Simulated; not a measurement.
## Geometry relaxation of GeHClF₄

- system: GeHClF₄
- method: RKS r2SCAN/def2-SVP

The input holds or restrains some coordinates. It belongs to a series of runs on one base structure; here: pulled along the bonds that form and break, towards end B. Figures and captions count atoms from 1; the log counts them from 0 in places.

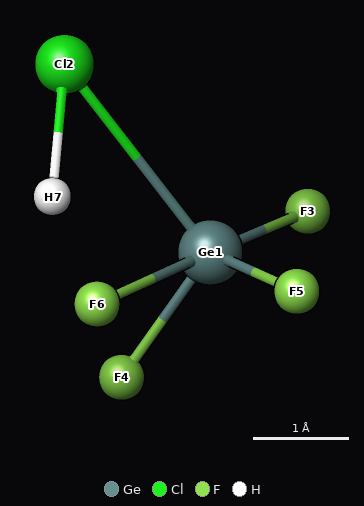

**Figure 1.** The structure as given in the input (ball-and-stick view, seen at a tilt; atoms are numbered from 1 in the order of the input). Sticks mark near contacts. Bond lengths as drawn: Cl–Ge 2.57 Å, Cl–H 1.62 Å and F–Ge 1.68 to 1.98 Å.

## The input
```yaml
crystal:
  periodic: [false, false, false]
  atoms:
    - { symbol: Ge, position_ang: [0.0, 0.0, 0.0] }
    - { symbol: Cl, position_ang: [0.0, 0.0, 2.57] }
    - { symbol: F, position_ang: [1.5842, 0.0, -0.5594] }
    - { symbol: F, position_ang: [-0.7913, 1.3709, -0.5594] }
    - { symbol: F, position_ang: [-0.7913, -1.3709, -0.5594] }
    - { symbol: F, position_ang: [-1.879, 0.0, 0.6243] }
    - { symbol: H, position_ang: [-1.4051, 0.0, 1.7575] }
basis:
  gaussian: { orbitals: def2-SVP }
hamiltonian:
  xc: r2scan
relax:
  f_tol: 0.15
  max_steps: 25
  restrain:
    - { distance: [0, 5], at: 1.68, k: 30.0 }
    - { distance: [6, 1], at: 1.37, k: 30.0 }
    - { distance: [0, 1], at: 3.42, k: 30.0 }
    - { distance: [6, 5], at: 2.12, k: 30.0 }
```

Run on 4 threads of Arm Neoverse V1, 24 GiB of memory available, shared host.

Run as:
```bash
dft run input.yaml --threads 4 --pin off --max-ram 5120MiB --backend cpu --events-out ev --progress --plain --runs-dir out
```

## The program's output
```
The last accepted step is kept in [file] (removed where the run ends without a failure and the disk answers)
Engine: dft, aarch64-unknown-linux-gnu
Functional definition: r2SCAN
  parameter k0 = 0.174
  parameter k1 = 0.065
  parameter a1 = 4.9479
  exchange = r2scan_x(k0 = k0, k1 = k1, a1 = a1)
  correlation = r2scan_c
1196 factors; their error is unknown
mean field evaluation 1: about -79895.0665 eV, gradient 6.3e1 eV
mean field evaluation 2: about -79870.1709 eV, gradient 1.4e2 eV
mean field evaluation 4: about -79901.2046 eV, gradient 8.5e0 eV
mean field evaluation 8: about -79901.3500 eV, gradient 2.1e-1 eV
mean field evaluation 16: about -79901.2664 eV, gradient 4.2e-5 eV
mean field -79901.26636779 eV, -2936.3173799926 hartree, gradient 4.1e-5 eV, S^2 0.000000; 0 other end points of the search recorded, 0 dependent functions left out
the calculation of the forces begins
reference -79901.26637546 eV, -2936.3173802748 hartree; 43, 43 occupied and 68, 68 virtual orbitals, 1196 factors
relax step   1: F+E_penalty+E_count = -79901.26636779 eV  Δ(F+E_penalty+E_count) = +0.000e0 eV  max|allowed force component| = 4.876e0 eV/Å  E_restraint = 25.07530052 eV  max|allowed force component, restraints' pulls added| = 2.674e1 eV/Å  Δτ_max = 0.0000 Å  (30 SCF iters, accepted)
  distance Ge 0 - F 5 = 1.9800 Å
  distance H 6 - Cl 1 = 1.6231 Å
  distance Ge 0 - Cl 1 = 2.5700 Å
  distance H 6 - F 5 = 1.2283 Å
these checks for a lower state are left out or cut short: starts, cluster_reference, orbital_swaps, neighbouring_geometries, increment
1196 factors; their error is unknown
mean field -79900.65151968 eV, -2936.2947847416 hartree, gradient 1.3e-5 eV, S^2 0.000000; 0 other end points of the search recorded, 0 dependent functions left out
the calculation of the forces begins
reference -79900.65152752 eV, -2936.2947850294 hartree; 43, 43 occupied and 68, 68 virtual orbitals, 1196 factors
relax step   2: F+E_penalty+E_count = -79900.65151968 eV  Δ(F+E_penalty+E_count) = +6.148e-1 eV  max|allowed force component| = 3.830e0 eV/Å  E_restraint = 10.47944045 eV  max|allowed force component, restraints' pulls added| = 1.938e1 eV/Å  Δτ_max = 0.1997 Å  (39 SCF iters, accepted)
  distance Ge 0 - F 5 = 1.9134 Å
  distance H 6 - Cl 1 = 1.5173 Å
  distance Ge 0 - Cl 1 = 2.9135 Å
  distance H 6 - F 5 = 1.5151 Å
these checks for a lower state are left out or cut short: starts, cluster_reference, orbital_swaps, neighbouring_geometries, increment
1196 factors; their error is unknown
mean field evaluation 32: about -79900.7770 eV, gradient 3.9e-5 eV
mean field -79900.77703905 eV, -2936.2993974931 hartree, gradient 1.4e-5 eV, S^2 0.000000; 0 other end points of the search recorded, 0 dependent functions left out
the calculation of the forces begins
reference -79900.77704692 eV, -2936.2993977823 hartree; 43, 43 occupied and 68, 68 virtual orbitals, 1196 factors
relax step   3: F+E_penalty+E_count = -79900.77703905 eV  Δ(F+E_penalty+E_count) = -1.255e-1 eV  max|allowed force component| = 3.402e0 eV/Å  E_restraint = 2.86684901 eV  max|allowed force component, restraints' pulls added| = 9.441e0 eV/Å  Δτ_max = 0.1948 Å  (37 SCF iters, accepted)
  distance Ge 0 - F 5 = 1.8262 Å
  distance H 6 - Cl 1 = 1.3896 Å
  distance Ge 0 - Cl 1 = 3.1367 Å
  distance H 6 - F 5 = 1.8215 Å
these checks for a lower state are left out or cut short: starts, cluster_reference, orbital_swaps, neighbouring_geometries, increment
1196 factors; their error is unknown
mean field -79901.71745642 eV, -2936.3339571940 hartree, gradient 1.1e-5 eV, S^2 0.000000; 0 other end points of the search recorded, 0 dependent functions left out
the calculation of the forces begins
reference -79901.71746425 eV, -2936.3339574818 hartree; 43, 43 occupied and 68, 68 virtual orbitals, 1196 factors
relax step   4: F+E_penalty+E_count = -79901.71745642 eV  Δ(F+E_penalty+E_count) = -9.404e-1 eV  max|allowed force component| = 2.293e0 eV/Å  E_restraint = 0.18629415 eV  max|allowed force component, restraints' pulls added| = 2.005e0 eV/Å  Δτ_max = 0.1928 Å  (37 SCF iters, accepted)
  distance Ge 0 - F 5 = 1.7284 Å
  distance H 6 - Cl 1 = 1.3166 Å
  distance Ge 0 - Cl 1 = 3.3547 Å
  distance H 6 - F 5 = 2.0656 Å
these checks for a lower state are left out or cut short: starts, cluster_reference, orbital_swaps, neighbouring_geometries, increment
1196 factors; their error is unknown
mean field -79902.44800197 eV, -2936.3608042478 hartree, gradient 7.7e-5 eV, S^2 0.000000; 0 other end points of the search recorded, 0 dependent functions left out
the calculation of the forces begins
reference -79902.44800996 eV, -2936.3608045416 hartree; 43, 43 occupied and 68, 68 virtual orbitals, 1196 factors
relax step   5: F+E_penalty+E_count = -79902.44800197 eV  Δ(F+E_penalty+E_count) = -7.305e-1 eV  max|allowed force component| = 1.360e0 eV/Å  E_restraint = 0.03312843 eV  max|allowed force component, restraints' pulls added| = 1.575e0 eV/Å  Δτ_max = 0.1908 Å  (34 SCF iters, accepted)
  distance Ge 0 - F 5 = 1.7144 Å
  distance H 6 - Cl 1 = 1.3381 Å
  distance Ge 0 - Cl 1 = 3.4205 Å
  distance H 6 - F 5 = 2.1170 Å
these checks for a lower state are left out or cut short: starts, cluster_reference, orbital_swaps, neighbouring_geometries, increment
1196 factors; their error is unknown
mean field -79902.82145654 eV, -2936.3745284501 hartree, gradient 7.8e-5 eV, S^2 0.000000; 0 other end points of the search recorded, 0 dependent functions left out
the calculation of the forces begins
reference -79902.82146473 eV, -2936.3745287511 hartree; 43, 43 occupied and 68, 68 virtual orbitals, 1196 factors
relax step   6: F+E_penalty+E_count = -79902.82145654 eV  Δ(F+E_penalty+E_count) = -3.735e-1 eV  max|allowed force component| = 1.788e0 eV/Å  E_restraint = 0.02422588 eV  max|allowed force component, restraints' pulls added| = 1.583e0 eV/Å  Δτ_max = 0.1944 Å  (34 SCF iters, accepted)
  distance Ge 0 - F 5 = 1.7192 Å
  distance H 6 - Cl 1 = 1.3634 Å
  distance Ge 0 - Cl 1 = 3.4220 Å
  distance H 6 - F 5 = 2.1254 Å
these checks for a lower state are left out or cut short: starts, cluster_reference, orbital_swaps, neighbouring_geometries, increment
1196 factors; their error is unknown
mean field evaluation 64: about -79903.1002 eV, gradient 1.4e-5 eV
mean field -79903.10015051 eV, -2936.3847702648 hartree, gradient 7.8e-5 eV, S^2 0.000000; 0 other end points of the search recorded, 0 dependent functions left out
the calculation of the forces begins
reference -79903.10015879 eV, -2936.3847705692 hartree; 43, 43 occupied and 68, 68 virtual orbitals, 1196 factors
relax step   7: F+E_penalty+E_count = -79903.10015051 eV  Δ(F+E_penalty+E_count) = -2.787e-1 eV  max|allowed force component| = 1.648e0 eV/Å  E_restraint = 0.01784210 eV  max|allowed force component, restraints' pulls added| = 1.116e0 eV/Å  Δτ_max = 0.1947 Å  (33 SCF iters, accepted)
  distance Ge 0 - F 5 = 1.7094 Å
  distance H 6 - Cl 1 = 1.3521 Å
  distance Ge 0 - Cl 1 = 3.4183 Å
  distance H 6 - F 5 = 2.1211 Å
these checks for a lower state are left out or cut short: starts, cluster_reference, orbital_swaps, neighbouring_geometries, increment
1196 factors; their error is unknown
mean field -79903.29298916 eV, -2936.3918569543 hartree, gradient 7.6e-5 eV, S^2 0.000000; 0 other end points of the search recorded, 0 dependent functions left out
the calculation of the forces begins
reference -79903.29299750 eV, -2936.3918572610 hartree; 43, 43 occupied and 68, 68 virtual orbitals, 1196 factors
relax step   8: F+E_penalty+E_count = -79903.29298916 eV  Δ(F+E_penalty+E_count) = -1.928e-1 eV  max|allowed force component| = 1.344e0 eV/Å  E_restraint = 0.02337380 eV  max|allowed force component, restraints' pulls added| = 3.492e-1 eV/Å  Δτ_max = 0.2000 Å  (34 SCF iters, accepted)
  distance Ge 0 - F 5 = 1.7009 Å
  distance H 6 - Cl 1 = 1.3367 Å
  distance Ge 0 - Cl 1 = 3.4234 Å
  distance H 6 - F 5 = 2.1220 Å
these checks for a lower state are left out or cut short: starts, cluster_reference, orbital_swaps, neighbouring_geometries, increment
1196 factors; their error is unknown
mean field -79903.32492288 eV, -2936.3930304970 hartree, gradient 1.1e-5 eV, S^2 0.000000; 0 other end points of the search recorded, 0 dependent functions left out
the calculation of the forces begins
reference -79903.32493127 eV, -2936.3930308051 hartree; 43, 43 occupied and 68, 68 virtual orbitals, 1196 factors
relax step   9: F+E_penalty+E_count = -79903.32492288 eV  Δ(F+E_penalty+E_count) = -3.193e-2 eV  max|allowed force component| = 1.205e0 eV/Å  E_restraint = 0.02953056 eV  max|allowed force component, restraints' pulls added| = 5.161e-2 eV/Å  Δτ_max = 0.0757 Å  (31 SCF iters, accepted)
  distance Ge 0 - F 5 = 1.6963 Å
  distance H 6 - Cl 1 = 1.3300 Å
  distance Ge 0 - Cl 1 = 3.4296 Å
  distance H 6 - F 5 = 2.1232 Å
1196 factors; their error is unknown
mean field evaluation 96: about -79903.3249 eV, gradient 7.6e-4 eV
```

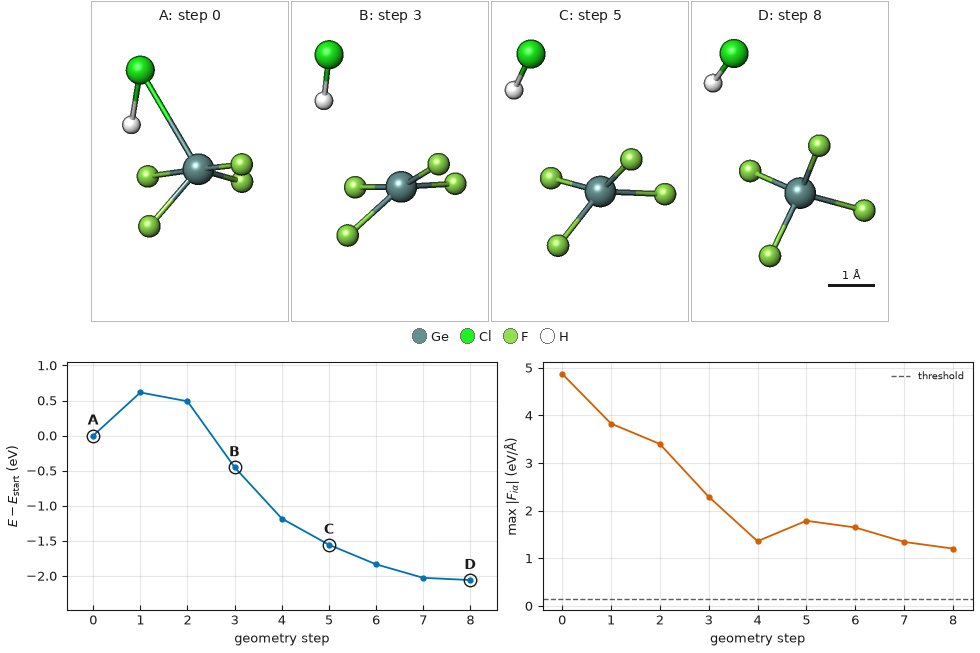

**Figure 2.** Frames of the restrained relaxation (ball-and-stick view, seen at a tilt) above the curves, on which the letters mark them (the first geometry is step 0 here and step 1 in the log).

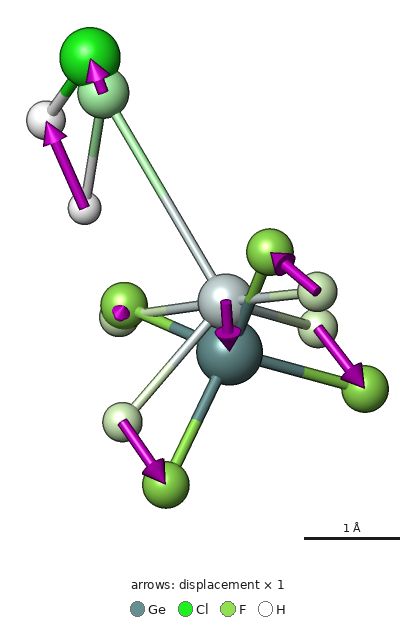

**Figure 3.** Start (faint) and end (solid) with the displacements as pink arrows, at true length (ball-and-stick view, seen at a tilt). The two geometries are laid on each other by the best rigid fit. The largest move after the best rigid fit is that of H7, 1.01 Å. Largest moves by element: H 1.01 Å, F 0.84 Å, Ge 0.61 Å, Cl 0.40 Å. Among the contacts that change: Ge1–Cl2 2.570 → 3.430 Å, Cl2–H7 1.623 → 1.330 Å, Ge1–F6 1.980 → 1.696 Å, Ge1–F3 1.680 → 1.697 Å. Bonds break: Ge1–Cl2 (2.57 → 3.43 Å). Among the angles that change: F3–Ge1–F6 178.9° → 120.3°, F4–Ge1–F6 70.0° → 105.5°. After 8 geometry steps the energy has fallen by 2.059 eV. Largest force component: 4.9 eV/Å at the start, 1.2 eV/Å at the end. (Atoms are counted from 1 in the order of the input.)

```
mean field -79903.32492288 eV, -2936.3930304970 hartree, gradient 1.1e-5 eV, S^2 0.000000; 1 other end points of the search recorded, 0 dependent functions left out
the calculation of the forces begins
reference -79903.32493127 eV, -2936.3930308051 hartree; 43, 43 occupied and 68, 68 virtual orbitals, 1196 factors
Total energy: -79903.32493127 eV, -2936.3930308051 hartree
Atom 0 at    -0.404900    -0.000000    -0.436500 Å, force     0.287059     0.000000    -0.623450 eV/Å
Atom 1 at     0.081522    -0.000000     2.958458 Å, force    -1.131403     0.000000     0.063784 eV/Å
Atom 2 at     1.197631     0.000000     0.122653 Å, force    -0.015502    -0.000000     0.036087 eV/Å
Atom 3 at    -0.615882     1.397481    -1.385814 Å, force     0.018497     0.032536    -0.009836 eV/Å
Atom 4 at    -0.615882    -1.397481    -1.385814 Å, force     0.018497    -0.032536    -0.009836 eV/Å
Atom 5 at    -1.695251    -0.000000     0.664546 Å, force    -0.381934     0.000000     0.275009 eV/Å
Atom 6 at    -1.229736     0.000000     2.736072 Å, force     1.204786    -0.000000     0.268243 eV/Å
Dipole moment:    -0.228930     0.000000     0.104977 e Å
```

## Trajectory as extended XYZ (Å, eV, eV/Å), 9 frames, from step=1 to step=9
```
7
Properties=species:S:1:pos:R:3:forces:R:3 step=1 energy=-79901.26637
Ge    0.0000    0.0000    0.0000   -2.3069   0.0000   1.7326
Cl    0.0000    0.0000    2.5700    0.1063   0.0000  -1.8152
F     1.5842    0.0000   -0.5594    0.9315   0.0000   0.0746
F    -0.7913    1.3709   -0.5594    1.5010   2.3970  -1.5639
F    -0.7913   -1.3709   -0.5594    1.5010  -2.3970  -1.5639
F    -1.8790    0.0000    0.6243   -0.7497   0.0000   4.8756
H    -1.4051    0.0000    1.7575   -0.9833   0.0000  -1.7398
7
Properties=species:S:1:pos:R:3:forces:R:3 step=2 energy=-79900.65152
Ge   -0.0721    0.0000   -0.1489   -2.2367   0.0000   1.7838
Cl   -0.0457    0.0000    2.7644   -1.3230   0.0000  -2.1826
F     1.5810    0.0000   -0.5591   -0.0148   0.0000   0.3595
F    -0.7860    1.4289   -0.6079    1.4565   2.9822  -1.9272
F    -0.7860   -1.4289   -0.6079    1.4565  -2.9822  -1.9272
F    -1.8674    0.0000    0.5127   -0.1068   0.0000   3.8300
H    -1.3064    0.0000    1.9201    0.7682   0.0000   0.0636
7
Properties=species:S:1:pos:R:3:forces:R:3 step=3 energy=-79900.77704
Ge   -0.1513    0.0000   -0.2563   -1.2521   0.0000   1.3974
Cl   -0.0752    0.0000    2.8795   -1.2551   0.0000  -1.6395
F     1.5622    0.0000   -0.5455   -1.0781   0.0000   0.5243
F    -0.7678    1.4845   -0.6449    1.4933   3.4015  -2.0455
F    -0.7678   -1.4845   -0.6449    1.4933  -3.4015  -2.0455
F    -1.8595    0.0000    0.3895   -0.3652   0.0000   3.0899
H    -1.2231    0.0000    2.0963    0.9639   0.0000   0.7188
7
Properties=species:S:1:pos:R:3:forces:R:3 step=4 energy=-79901.71746
Ge   -0.2551    0.0000   -0.3483   -0.3221   0.0000   0.0021
Cl   -0.0748    0.0000    3.0016   -0.4478   0.0000  -0.8250
F     1.4830    0.0000   -0.5088   -1.2295   0.0000   0.4904
F    -0.7059    1.5926   -0.7418    1.3048   1.0571  -1.1692
F    -0.7059   -1.5926   -0.7418    1.3048  -1.0571  -1.1692
F    -1.8454    0.0000    0.3288   -0.8687   0.0000   2.2928
H    -1.1785    0.0000    2.2838    0.2584   0.0000   0.3780
7
Properties=species:S:1:pos:R:3:forces:R:3 step=5 energy=-79902.44800
Ge   -0.3335    0.0000   -0.3730   -0.6602   0.0000  -0.6991
Cl   -0.0232    0.0000    3.0334   -1.1071   0.0000  -0.9521
F     1.3639    0.0000   -0.4350    0.3444   0.0000   0.6002
F    -0.6068    1.6183   -0.9029    0.3618  -0.3231  -0.4649
F    -0.6068   -1.6183   -0.9029    0.3618   0.3231  -0.4649
F    -1.8550    0.0000    0.4170   -0.2811   0.0000   1.3600
H    -1.2210    0.0000    2.4369    0.9806   0.0000   0.6209
7
Properties=species:S:1:pos:R:3:forces:R:3 step=6 energy=-79902.82146
Ge   -0.3788    0.0000   -0.4149    0.1547   0.0000  -0.4442
Cl    0.0123    0.0000    2.9847   -1.7661   0.0000  -0.6935
F     1.3284    0.0000   -0.3237   -0.0705   0.0000   0.6261
F    -0.5711    1.5829   -1.0682   -0.1211  -0.5586  -0.2613
F    -0.5711   -1.5829   -1.0682   -0.1211   0.5586  -0.2613
F    -1.8022    0.0000    0.5493    0.1358   0.0000   0.4959
H    -1.2999    0.0000    2.6146    1.7884   0.0000   0.5384
7
Properties=species:S:1:pos:R:3:forces:R:3 step=7 energy=-79903.10015
Ge   -0.4076    0.0000   -0.4300    0.9354   0.0000  -0.4225
Cl    0.0444    0.0000    2.9582   -1.5819   0.0000  -0.3639
F     1.2901    0.0000   -0.1328   -0.6807   0.0000   0.3478
F    -0.5839    1.5240   -1.2037   -0.1398  -0.5335  -0.1262
F    -0.5839   -1.5240   -1.2037   -0.1398   0.5335  -0.1262
F    -1.7638    0.0000    0.6105   -0.0415   0.0000   0.2885
H    -1.2778    0.0000    2.6752    1.6483   0.0000   0.4023
7
Properties=species:S:1:pos:R:3:forces:R:3 step=8 energy=-79903.29299
Ge   -0.4118    0.0000   -0.4349    0.5446   0.0000  -0.5265
Cl    0.0768    0.0000    2.9534   -1.2834   0.0000  -0.0803
F     1.2225    0.0000    0.0554   -0.2777   0.0000   0.1105
F    -0.6031    1.4439   -1.3274   -0.0409  -0.2180  -0.0405
F    -0.6031   -1.4439   -1.3274   -0.0409   0.2180  -0.0405
F    -1.7261    0.0000    0.6448   -0.2461   0.0000   0.2657
H    -1.2376    0.0000    2.7098    1.3444   0.0000   0.3117
7
Properties=species:S:1:pos:R:3:forces:R:3 step=9 energy=-79903.32492
Ge   -0.4049    0.0000   -0.4365    0.2871   0.0000  -0.6234
Cl    0.0815    0.0000    2.9585   -1.1314   0.0000   0.0638
F     1.1976    0.0000    0.1227   -0.0155   0.0000   0.0361
F    -0.6159    1.3975   -1.3858    0.0185   0.0325  -0.0098
F    -0.6159   -1.3975   -1.3858    0.0185  -0.0325  -0.0098
F    -1.6953    0.0000    0.6645   -0.3819   0.0000   0.2750
H    -1.2297    0.0000    2.7361    1.2048   0.0000   0.2682
```

## Results in brief

```json
{"quantity": "outcome", "value": "converged under the restraints of the input"}
{"quantity": "total energy", "value": "−79903.3249 eV"}
{"quantity": "mean-field energy", "value": "−79903.3249 eV"}
{"quantity": "largest force (length of the vector) at the end, held atoms and coordinates included", "value": "1.234 eV/Å"}
{"quantity": "wall time", "value": "27 s (CPU time 1.7 min)"}
{"quantity": "peak memory", "value": "0.2 GiB"}
```
